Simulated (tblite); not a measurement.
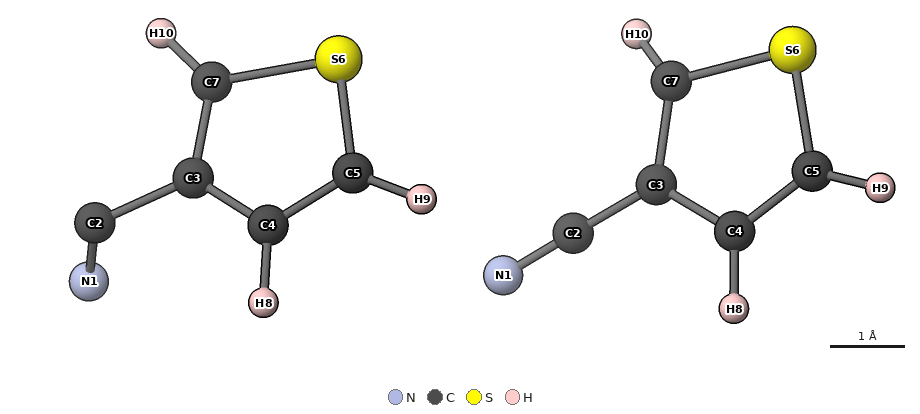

Two geometries of C₅H₃NS (charge −1, multiplicity 2), drawn at one scale. One is the start of a relaxation, the other its converged end. A ball-and-stick model, seen at a tilt.

Level of theory: GFN2-xTB geometry optimisation, gas phase (tblite). 

Question: Which one is relaxed?

Answer: The right one is the relaxed one. The energy falls by 196.2 kJ/mol in 46 geometry steps. The largest move after the best rigid fit is that of N1, 0.70 Å. By element the largest moves are N 0.70 Å, C 0.43 Å, H 0.25 Å, S 0.20 Å. Near-neighbour distances that change, for instance: N1–C2 1.285 → 1.168 Å, C2–C3 1.489 → 1.377 Å, C3–C4 1.328 → 1.412 Å, C5–S6 1.673 → 1.756 Å. Among the angles between lasting bonds that change: N1–C2–C3 116.5° → 179.3°, S6–C7–H10 128.6° → 116.8°, C3–C7–S6 105.1° → 110.5°. Cost: 0.23 s on 1 thread of Arm Neoverse V1 (shared host).
